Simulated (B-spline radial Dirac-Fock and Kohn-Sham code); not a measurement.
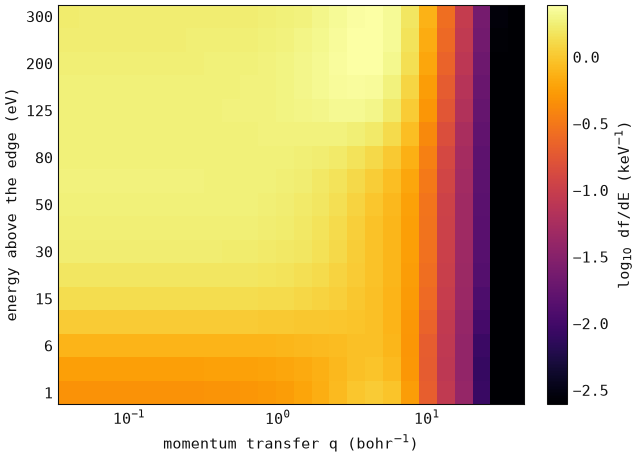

**Figure.** The generalised oscillator strength of one subshell against momentum transfer and energy above the edge (a Bethe surface; one row an energy, not to scale). Species: neutral californium, N4 (4d3/2) edge at 991.0 eV. Method: first Born approximation, a Dirac–Hartree–Slater potential with a Latter tail, continuum alone (no white lines) (computed with a B-spline radial code).

At 250 eV above the edge the optical limit (small q) is 1.73 keV⁻¹; the strength rises to 2.47 keV⁻¹ at q ≈ 4.4 bohr⁻¹ and has dropped to half near q ≈ 8.3 bohr⁻¹. At 20 eV above the edge the optical limit is 1.55 keV⁻¹.
